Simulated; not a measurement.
# Dielectric response of CaSe (001) films, part 2 of 5

Aim: the electronic and static ε of rocksalt CaSe (001) from films of several thicknesses in a field.

Plane-wave DFT, PBEsol, built-in PAW.

So far. Step 2 (Relaxation, 6 atoms, units 3): The gap is 2.15 eV, with the valence edge 4.78 eV and the conduction edge 2.63 eV under the upper vacuum level.

## Step 3: The relaxed film, single point, 6 atoms, units 3

The film was relaxed beforehand; a single point on the relaxed positions gives its levels and potential.

Contents of input.yaml:

```yaml
crystal:
  lattice:
    - [4.18607214, 0.0, 0.0]
    - [0.0, 4.18607214, 0.0]
    - [0.0, 0.0, 23.92]
  atoms:
    - { symbol: Ca, position: [0.5, 0.5, 0.3809517997] }
    - { symbol: Se, position: [0.0, 0.0, 0.3760638061] }
    - { symbol: Ca, position: [0.0, 0.0, 0.4999999921] }
    - { symbol: Se, position: [0.5, 0.5, 0.5000000036] }
    - { symbol: Ca, position: [0.5, 0.5, 0.6190481878] }
    - { symbol: Se, position: [0.0, 0.0, 0.6239362108] }
kpoints:
  mp_grid: { grid: [6, 6, 1] }
hamiltonian:
  xc: pbesol
scf:
  occupations: { method: fixed }
  convergence: { dr2_threshold: 1.0e-09 }
efield:
  axis: 3
  dipole_correction: true
  ramp_position: 0.97
  ramp_width: 0.06
output:
  eigenvalues: true
  write_potential: true
  write_density: true
  volumetric_format: npy
```

Run with:

```bash
$ dft run input.yaml --threads 4 --pin off --max-ram 8192MiB --backend cpu --events-out ev --progress --plain --runs-dir out
```

Numbers of over 12 decimals in the logs are rounded to 6 here.

Log:

```text
[...]
Crystal: 6 atoms, lattice volume = 419.155 Å³
Basis set: ecut = 420 eV, 8103 PW (Γ)
Bands: 47, of which v1, the nominal top of the filled ones, is band 39 counted from 1 (38 counted from 0)
Symmetry: 8 space group operations
k-points: 10 of 36
[...]
SCF iter   1: F=—  HF=-21665.138544 eV  |F-HF|=—  |Δ(HF+E_count)|=         —  Δρ=1.66e-3  dr2=2.36e-2  ethr=1.77e-3  p=-0.000 e·Å  D=-1.60e-7 V/Å  ΔV_dip=0.00 eV  dr2_dipole=7.03e-10  V_vac-E_F(+/−)=4.68/4.68 eV  ⟨swp⟩=6.5  Hψ=1785  notcnv=0  defer=56
[...]
SCF iter   9: F=-21665.133096 eV  HF=-21665.133096 eV  |F-HF|=5.13e-10  |Δ(HF+E_count)|=  6.18e-11  Δρ=2.69e-7  dr2=5.97e-10  ethr=1.28e-12  p=0.000 e·Å  D=1.36e-6 V/Å  ΔV_dip=-0.00 eV  dr2_dipole=9.90e-11  V_vac-E_F(+/−)=4.78/4.78 eV  ⟨swp⟩=27.6  Hψ=2876  notcnv=0
SCF 1 converged in 9 iterations: F = -21665.133096 eV  dr2 = 5.97e-10
[...]
SCF converged after 9 iterations
Free energy (F): -21665.133096 eV
[...]
Internal energy: -21665.133096 eV  (E = F + TS)
E sigma→0 (E₀):  -21665.133096 eV
Fermi energy:    -0.436900 eV
Dipole field:    D = -0.000008 V/Å  (p = -0.000018 e·Å, saw-weighted, corrected)
Work function:   Φ+ = 4.7815 eV   Φ− = 4.7813 eV
[...]
--- Band table (eV; the first three rows and the last of 10) ---
  k-point 0: bands = [... 35 lower, -0.6772, -0.6772, -0.4369, -0.4369, 1.7151, 2.3122, 2.5390, 3.0338, ... 4 higher]
  k-point 1: bands = [... 35 lower, -1.1672, -0.9051, -0.8631, -0.6892, 2.3459, 2.7840, 2.9372, 3.2772, ... 4 higher]
  k-point 2: bands = [... 35 lower, -1.3131, -1.1796, -1.1569, -1.1039, 3.1721, 3.3257, 3.6773, 3.9177, ... 4 higher]
  k-point 9: bands = [... 35 lower, -1.5756, -1.5756, -1.2390, -0.7961, 2.0693, 2.0693, 3.6552, 3.6552, ... 4 higher]
```

It took 7.2 s on 4 threads of Arm Neoverse V1, shared host; peak memory 0.81 GiB.

Numbers from this step:

| Item | Value |
| --- | --- |
| dipole along the normal | -1.83e-5 e·Å |
| ionisation energy, upper face | 4.782 eV |

Running mean over 2.96 Å of the planar mean; the ramp of the sawtooth is left out. Table of electron's electrostatic potential energy less the highest filled level by z:

```
z (Å)  electron's electrostatic potential energy less the highest filled level (eV)
    4                                                                          4.78
    6                                                                          4.69
    8                                                                        -0.466
   10                                                                         -2.24
   12                                                                         -2.16
   14                                                                         -2.21
   16                                                                        -0.170
   18                                                                          4.70
   20                                                                          4.78
```

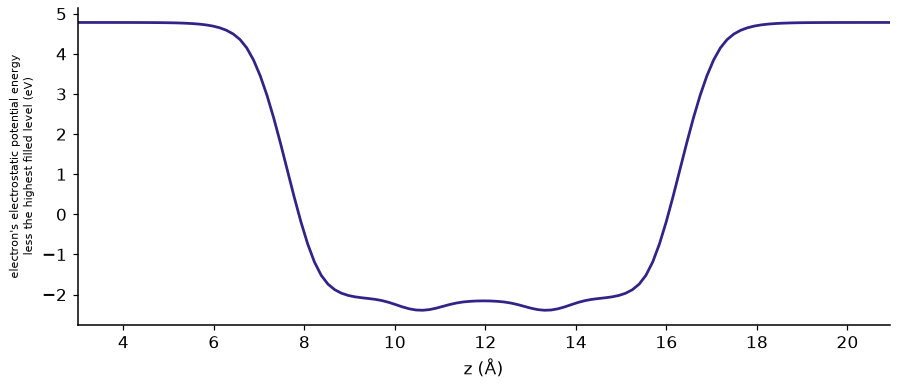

Electron's electrostatic potential energy less the highest filled level against z.

The gap is 2.15 eV, with the valence edge 4.78 eV and the conduction edge 2.63 eV under the upper vacuum level.

## Step 4: Single point, 6 atoms, units 3, field 0.1 V/Å

A sawtooth potential applies the field, turning back in the middle of the vacuum. With the dipole correction the typed value is the field outside the slab. The induced dipole is small, so the SCF threshold is tight.

input.yaml, as its differences from that of step 3:

```diff
@@ -18,3 +18,3 @@
   occupations: { method: fixed }
-  convergence: { dr2_threshold: 1.0e-09 }
+  convergence: { dr2_threshold: 1.0e-10 }
 efield:
@@ -24,4 +24,4 @@
   ramp_width: 0.06
+  amplitude: 0.1
 output:
-  eigenvalues: true
   write_potential: true
```

Log:

```text
[...]
Crystal: 6 atoms, lattice volume = 419.155 Å³
Basis set: ecut = 420 eV, 8103 PW (Γ)
Bands: 47, of which v1, the nominal top of the filled ones, is band 39 counted from 1 (38 counted from 0)
Symmetry: 8 space group operations
k-points: 10 of 36
[...]
SCF iter   1: F=—  HF=-21666.211348 eV  |F-HF|=—  |Δ(HF+E_count)|=         —  Δρ=1.78e-2  dr2=3.85e0  ethr=3.10e-3  p=0.088 e·Å  D=3.80e-2 V/Å  ΔV_dip=-0.91 eV  dr2_dipole=9.63e-4  V_vac-E_F(+/−)=8.90/7.62 eV  ⟨swp⟩=6.6  Hψ=1907  notcnv=0  defer=56
[...]
SCF iter  13: F=-21665.136893 eV  HF=-21665.136893 eV  |F-HF|=3.64e-12  |Δ(HF+E_count)|=   1.77e-9  Δρ=3.02e-8  dr2=3.23e-12  ethr=1.00e-12  p=0.076 e·Å  D=3.28e-2 V/Å  ΔV_dip=-0.78 eV  dr2_dipole=6.57e-15  V_vac-E_F(+/−)=5.44/4.04 eV  ⟨swp⟩=25.1  Hψ=2646  notcnv=0
SCF 1 converged in 13 iterations: F = -21665.136893 eV  dr2 = 3.23e-12
[...]
SCF converged after 13 iterations
[...]
Free energy (F): -21665.136893 eV
[...]
Internal energy: -21665.136893 eV  (E = F + TS)
E sigma→0 (E₀):  -21665.136893 eV
Fermi energy:    -0.430199 eV
Dipole field:    D = 0.032783 V/Å  (p = 0.075939 e·Å, saw-weighted, corrected)
Work function:   not extracted (applied field tilts the vacuum); planar V_es + V_field profile in the machine report
[...]
--- Band table (eV; the first three rows and the last of 10) ---
  k-point 0: bands = [... 35 lower, -0.6847, -0.6847, -0.4302, -0.4302, 1.7127, 2.3116, 2.5192, 3.0345, ... 4 higher]
  k-point 1: bands = [... 35 lower, -1.1622, -0.9032, -0.8735, -0.6796, 2.3426, 2.7747, 2.9185, 3.2773, ... 4 higher]
  k-point 2: bands = [... 35 lower, -1.3221, -1.2017, -1.1480, -1.0830, 3.1397, 3.3473, 3.6686, 3.9092, ... 4 higher]
  k-point 9: bands = [... 35 lower, -1.5733, -1.5733, -1.2456, -0.7911, 2.0677, 2.0677, 3.6544, 3.6544, ... 4 higher]
```

The job ended after 7.9 s (4 threads; peak memory 0.79 GiB; 30 s of CPU time).

Numbers from this step:

```
gap on the k-mesh       : 2.143 eV
dipole along the normal : 0.07594 e·Å
```

The dipole is 0.0759 e·Å, and the gap on the mesh 2.143 eV.

## Step 5: Single point, 6 atoms, units 3, field -0.1 V/Å

input.yaml, as its differences from that of step 4:

```diff
@@ -24,3 +24,3 @@
   ramp_width: 0.06
-  amplitude: 0.1
+  amplitude: -0.1
 output:
```

Log:

```text
[...]
Crystal: 6 atoms, lattice volume = 419.155 Å³
Basis set: ecut = 420 eV, 8103 PW (Γ)
Bands: 47, of which v1, the nominal top of the filled ones, is band 39 counted from 1 (38 counted from 0)
Symmetry: 8 space group operations
k-points: 10 of 36
[...]
k-point 0: bands = [... 35 lower, -0.6847, -0.6847, -0.4302, -0.4302, 1.7127, 2.3116, 2.5192, 3.0345, ... 4 higher]
  k-point 1: bands = [... 35 lower, -1.1622, -0.9032, -0.8735, -0.6796, 2.3426, 2.7747, 2.9185, 3.2773, ... 4 higher]
  k-point 2: bands = [... 35 lower, -1.3221, -1.2017, -1.1480, -1.0830, 3.1397, 3.3473, 3.6686, 3.9092, ... 4 higher]
  k-point 9: bands = [... 35 lower, -1.5733, -1.5733, -1.2456, -0.7911, 2.0677, 2.0677, 3.6544, 3.6544, ... 4 higher]
[key lines of the parts left out:]
SCF converged after 13 iterations
Free energy (F): -21665.136893 eV
Fermi energy:    -0.430200 eV
Dipole field:    D = -0.032784 V/Å  (p = -0.075940 e·Å, saw-weighted, corrected)
```

The job ended after 8 s (4 threads; peak memory 0.79 GiB; 31 s of CPU time).

The dipole is -0.0759 e·Å, and the gap on the mesh 2.143 eV.

## Step 6: Response with the atoms held, 6 atoms, units 3

This step: plane-wave DFT, PBEsol, built-in PAW; response to a field along the normal, atoms held.

The two fields give this film's response with the atoms held: the electronic part.

This step gave:

```
equivalent conductor thickness p/(ε₀AE) : 7.842 Å
distance between the outer atoms        : 5.929 Å
thickness                               : 8.88 Å
```

Local field over the applied field, running mean. From the potentials at -0.1 and 0.1 V/Å; running mean over 2.96 Å, taken twice. Table of local field over applied field by z:

```
z (Å)  local field over applied field
    6                           0.859
    8                           0.418
   10                           0.167
   12                           0.166
   14                           0.169
   16                           0.436
   18                           0.871
```

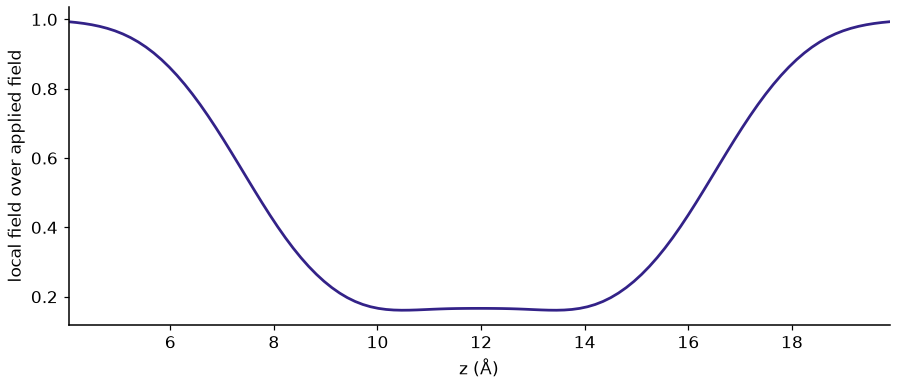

Local field over applied field against z.

The induced electron density oscillates, so the rows of the table below give means over windows of 1 Å about each position, cut where the curve ends. Its maxima inside the range that stand out by 2 % of the span (Å: e/Å³ per V/Å): 7.8: 0.00326, 11.4: 0.00160, 14.1: 0.00162. Its minima: 9.9: -0.00162, 12.6: -0.00160, 16.1: -0.00326.

Electrons, planar mean, per unit field. The induced electron density by z; means over each step:

```
z (Å)  induced electron density (e/Å³ per V/Å)
    5                                   6.3e-5
    6                                   4.0e-4
    7                                  0.00182
    8                                  0.00270
    9                                   1.9e-4
   10                                 -0.00120
   11                                   9.4e-4
   12                                  -1.2e-4
   13                                  -7.9e-4
   14                                  0.00123
   15                                  -3.8e-4
   16                                 -0.00280
   17                                 -0.00166
   18                                  -3.5e-4
   19                                  -5.4e-5
```

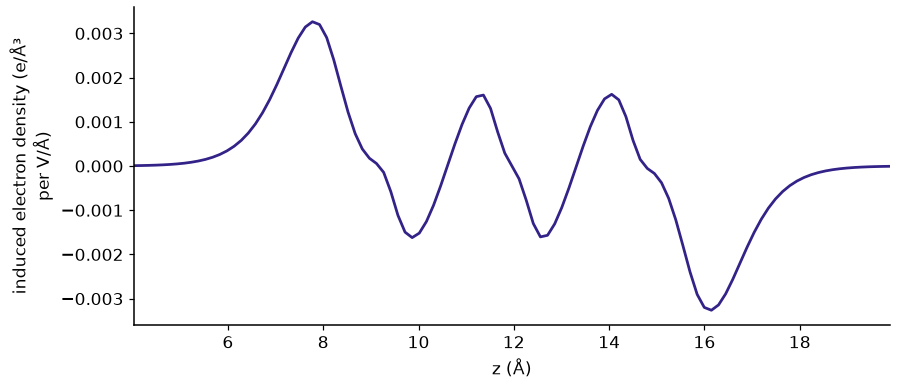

Induced electron density, plotted against z.

By hand: between -0.1 and 0.1 V/Å the dipole changes by 0.1519 e·Å, a slope of 0.7594 e·Å²/V. A perfect conductor of thickness t has p = ε₀AEt, so t = 180.95 × 0.7594 / 17.523 = 7.84 Å (e/ε₀ = 180.95 V·Å, A in Å²).

The induced dipole is that of a conductor 7.84 Å thick.

## Step 7: Relaxing in the field, 6 atoms, field 0.05 V/Å

This step: plane-wave DFT, PBEsol, built-in PAW.

Now the atoms may follow the field. A weak field makes forces of meV/Å to tens of meV/Å, so the force tolerance is set well below the usual one.

input.yaml, as its differences from that of step 5:

```diff
@@ -24,3 +24,6 @@
   ramp_width: 0.06
-  amplitude: -0.1
+  amplitude: 0.05
+relax:
+  f_tol: 0.0006
+  max_steps: 70
 output:
```

Log:

```text
[...]
Crystal: 6 atoms, lattice volume = 419.155 Å³
Basis set: ecut = 420 eV, 8103 PW (Γ), exchange–correlation on 60×60×320 points (8 copies of the dense FFT grid, shifted against one another)
Bands: 47, of which v1, the nominal top of the filled ones, is band 39 counted from 1 (38 counted from 0)
Symmetry: 8 space group operations
k-points: 10 of 36
[...]
SCF iter   1: F=—  HF=-21666.208307 eV  |F-HF|=—  |Δ(HF+E_count)|=         —  Δρ=1.78e-2  dr2=3.85e0  ethr=3.10e-3  p=0.044 e·Å  D=1.90e-2 V/Å  ΔV_dip=-0.46 eV  dr2_dipole=2.41e-4  V_vac-E_F(+/−)=8.59/7.96 eV  ⟨swp⟩=6.6  Hψ=1910  notcnv=0  defer=56
[...]
SCF iter  13: F=-21665.134043 eV  HF=-21665.134043 eV  |F-HF|=1.31e-10  |Δ(HF+E_count)|=   3.22e-9  Δρ=3.92e-8  dr2=5.88e-12  ethr=1.00e-12  p=0.038 e·Å  D=1.64e-2 V/Å  ΔV_dip=-0.39 eV  dr2_dipole=2.92e-15  V_vac-E_F(+/−)=5.11/4.41 eV  ⟨swp⟩=7.0  Hψ=2197  notcnv=0
SCF 1 converged in 13 iterations: F = -21665.134043 eV  dr2 = 5.88e-12
[...]
relax step   1: F+E_penalty+E_count = -21665.13404264 eV  Δ(F+E_penalty+E_count) = +0.000e0 eV  max|allowed force component| = 2.015e-2 eV/Å  Δτ_max = 0.0000 Å  (13 SCF iters, accepted)
[...]
SCF iter   8: F=-21665.134004 eV  HF=-21665.134004 eV  |F-HF|=1.38e-10  |Δ(HF+E_count)|=   2.93e-9  Δρ=1.92e-7  dr2=9.88e-11  ethr=1.00e-12  p=0.049 e·Å  D=2.11e-2 V/Å  ΔV_dip=-0.50 eV  dr2_dipole=3.29e-12  V_vac-E_F(+/−)=5.06/4.47 eV  ⟨swp⟩=5.9  Hψ=2434  notcnv=0
SCF 2 converged in 8 iterations: F = -21665.134004 eV  dr2 = 9.88e-11
relax step   2: F+E_penalty+E_count = -21665.13400396 eV  Δ(F+E_penalty+E_count) = +3.868e-5 eV  max|allowed force component| = 2.307e-2 eV/Å  Δτ_max = 0.0077 Å  (8 SCF iters, rejected (line search))
SCF iter   1: F=—  HF=-21665.134047 eV  |F-HF|=—  |Δ(HF+E_count)|=         —  Δρ=9.22e-5  dr2=1.69e-4  ethr=3.26e-6  p=0.049 e·Å  D=2.11e-2 V/Å  ΔV_dip=-0.50 eV  dr2_dipole=1.04e-4  V_vac-E_F(+/−)=5.06/4.47 eV  ⟨swp⟩=4.1  Hψ=856  notcnv=0  defer=58
[...]
SCF iter   8: F=-21665.134174 eV  HF=-21665.134174 eV  |F-HF|=1.75e-10  |Δ(HF+E_count)|=  9.93e-10  Δρ=1.26e-7  dr2=3.85e-11  ethr=1.00e-12  p=0.043 e·Å  D=1.87e-2 V/Å  ΔV_dip=-0.45 eV  dr2_dipole=1.66e-12  V_vac-E_F(+/−)=5.09/4.44 eV  ⟨swp⟩=7.0  Hψ=2233  notcnv=0
SCF 3 converged in 8 iterations: F = -21665.134174 eV  dr2 = 3.85e-11
relax step   3: F+E_penalty+E_count = -21665.13417398 eV  Δ(F+E_penalty+E_count) = -1.313e-4 eV  max|allowed force component| = 9.836e-4 eV/Å  Δτ_max = 0.0033 Å  (8 SCF iters, accepted)
SCF iter   1: F=—  HF=-21665.134174 eV  |F-HF|=—  |Δ(HF+E_count)|=         —  Δρ=2.20e-6  dr2=1.15e-7  ethr=5.83e-10  p=0.043 e·Å  D=1.87e-2 V/Å  ΔV_dip=-0.45 eV  dr2_dipole=2.47e-9  V_vac-E_F(+/−)=5.09/4.44 eV  ⟨swp⟩=2.4  Hψ=853  notcnv=0  defer=46
[...]
SCF iter   5: F=-21665.134174 eV  HF=-21665.134174 eV  |F-HF|=1.35e-10  |Δ(HF+E_count)|=  9.82e-11  Δρ=5.14e-8  dr2=7.17e-12  ethr=1.00e-12  p=0.043 e·Å  D=1.87e-2 V/Å  ΔV_dip=-0.45 eV  dr2_dipole=1.31e-13  V_vac-E_F(+/−)=5.09/4.44 eV  ⟨swp⟩=7.0  Hψ=2186  notcnv=0
SCF 4 converged in 5 iterations: F = -21665.134174 eV  dr2 = 7.17e-12
relax step   4: F+E_penalty+E_count = -21665.13417406 eV  Δ(F+E_penalty+E_count) = -8.279e-8 eV  max|allowed force component| = 1.474e-4 eV/Å  Δτ_max = 0.0001 Å  (5 SCF iters, accepted)
NSCF: frozen V_eff on 10 k-points
[...]
SCF converged after 5 iterations
[...]
Free energy (F): -21665.134174 eV
[...]
Internal energy: -21665.134174 eV  (E = F + TS)
E sigma→0 (E₀):  -21665.134174 eV
Fermi energy:    -0.436655 eV
Dipole field:    D = 0.018658 V/Å  (p = 0.043220 e·Å, saw-weighted, corrected)
Work function:   not extracted (applied field tilts the vacuum); planar V_es + V_field profile in the machine report
[...]
--- Forces (eV/Å), atoms counted from 1 ---
  atom   1  Ca     0.00000000     0.00000000    -0.00006768
  atom   2  Se     0.00000000     0.00000000    -0.00004753
  atom   3  Ca     0.00000000     0.00000000     0.00014730
  atom   4  Se     0.00000000     0.00000000     0.00006019
  atom   5  Ca     0.00000000     0.00000000    -0.00006089
  atom   6  Se     0.00000000     0.00000000    -0.00003226
  max |Σ_I F_I| component: 8.71e-7 eV/Å
--- Band table (eV; the first three rows and the last of 10) ---
  k-point 0: bands = [... 35 lower, -0.6776, -0.6776, -0.4367, -0.4367, 1.7151, 2.3121, 2.5369, 3.0337, ... 4 higher]
  k-point 1: bands = [... 35 lower, -1.1671, -0.9050, -0.8636, -0.6888, 2.3458, 2.7831, 2.9350, 3.2777, ... 4 higher]
  k-point 2: bands = [... 35 lower, -1.3136, -1.1804, -1.1564, -1.1032, 3.1683, 3.3286, 3.6768, 3.9175, ... 4 higher]
  k-point 9: bands = [... 35 lower, -1.5755, -1.5755, -1.2393, -0.7959, 2.0693, 2.0693, 3.6551, 3.6551, ... 4 higher]
--- Relaxed structure (4 steps of the walk, 3 accepted, 0 SCFs on fresh bases) ---
  F+E_penalty+E_count = -21665.13417406 eV   max|allowed force component| = 1.474e-4 eV/Å
  atoms:
    - { symbol: Ca, position: [0.5, 0.5, 0.381070] }
    - { symbol: Se, position: [0, 0.0, 0.375922] }
    - { symbol: Ca, position: [0, 0.0, 0.500035] }
    - { symbol: Se, position: [0.5, 0.5, 0.500006] }
    - { symbol: Ca, position: [0.5, 0.5, 0.619171] }
    - { symbol: Se, position: [0, 0.0, 0.623796] }
```

Run time: 17 s. Hardware: 4 threads; peak memory 0.77 GiB.

Hardly anything moved in the relaxation; the energy changed by under 0.2 meV an atom.

This step gave:

| Item | Value |
| --- | --- |
| gap on the k-mesh | 2.152 eV |
| dipole along the normal | 0.04322 e·Å |

The relaxation took 4 steps and lowered the energy by 1.3e-4 eV; the largest force on the free atoms ends at 1.5e-4 eV/Å.

The dipole is 0.0432 e·Å, and the gap on the mesh 2.152 eV.

## Step 8: Relaxing in the field, 6 atoms, field -0.05 V/Å

The opposite sign, again from the field-free geometry; the difference of the two cancels what relaxes without a field.

input.yaml, as its differences from that of step 7:

```diff
@@ -24,3 +24,3 @@
   ramp_width: 0.06
-  amplitude: 0.05
+  amplitude: -0.05
 relax:
```

Log:

```text
[...]
Crystal: 6 atoms, lattice volume = 419.155 Å³
Basis set: ecut = 420 eV, 8103 PW (Γ), exchange–correlation on 60×60×320 points (8 copies of the dense FFT grid, shifted against one another)
Bands: 47, of which v1, the nominal top of the filled ones, is band 39 counted from 1 (38 counted from 0)
Symmetry: 8 space group operations
k-points: 10 of 36
[...]
--- Relaxed structure (4 steps of the walk, 3 accepted, 0 SCFs on fresh bases) ---
  F+E_penalty+E_count = -21665.13417406 eV   max|allowed force component| = 1.475e-4 eV/Å
  atoms:
    - { symbol: Ca, position: [0.5, 0.5, 0.380829] }
    - { symbol: Se, position: [0, 0.0, 0.376204] }
    - { symbol: Ca, position: [0, 0.0, 0.499965] }
    - { symbol: Se, position: [0.5, 0.5, 0.499994] }
    - { symbol: Ca, position: [0.5, 0.5, 0.618930] }
    - { symbol: Se, position: [0, 0.0, 0.624078] }
[key lines of the parts left out:]
SCF converged after 5 iterations
Free energy (F): -21665.134174 eV
Fermi energy:    -0.436655 eV
Dipole field:    D = -0.018658 V/Å  (p = -0.043220 e·Å, saw-weighted, corrected)
```

Elapsed: 18 s, on 4 threads; peak memory 0.77 GiB; 69 s of CPU time.

Hardly anything moved in the relaxation; the energy changed by under 0.2 meV an atom.

The relaxation took 4 steps and lowered the energy by 1.3e-4 eV; the largest force on the free atoms ends at 1.5e-4 eV/Å.

The dipole is -0.0432 e·Å, and the gap on the mesh 2.152 eV.

## Step 9: Response with the atoms relaxed, 6 atoms, units 3

This step: plane-wave DFT, PBEsol, built-in PAW; response to a field along the normal, atoms relaxed.

The two relaxed runs give the static response.

This step gave:

```
equivalent conductor thickness p/(ε₀AE) : 8.926 Å
```

Local field over the applied field, running mean. From the potentials at -0.05 and 0.05 V/Å; running mean over 2.96 Å, taken twice. Table of local field over applied field by z:

```
z (Å)  local field over applied field
    6                           0.850
    8                           0.323
   10                          0.0467
   12                          0.0944
   14                          0.0480
   16                           0.341
   18                           0.861
```

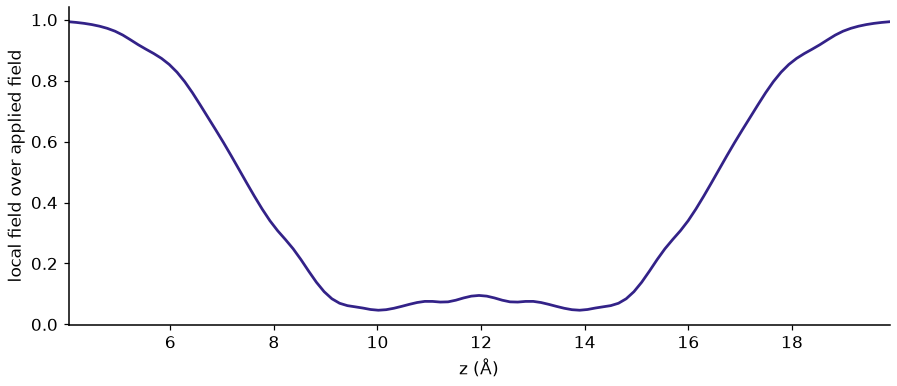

Local field over applied field, plotted against z.

The induced dipole is that of a conductor 8.93 Å thick.

(Continued in part 3 of 5.)

[Logs are printed without paths, hosts, clocks, repeated set-up lines and the standing remarks that a program may print on its own settings, such as how far it seeks lower states.]

[Hosts, paths, dates, database ids (printed as entryN), source tags and the programs' standing remarks are cut or masked in the printed files.]

[Maps of the electrostatic potential energy from the program leave out the sawtooth potential of an applied field or a dipole correction, so their vacuum need not be flat; planar profiles and work functions include it.]
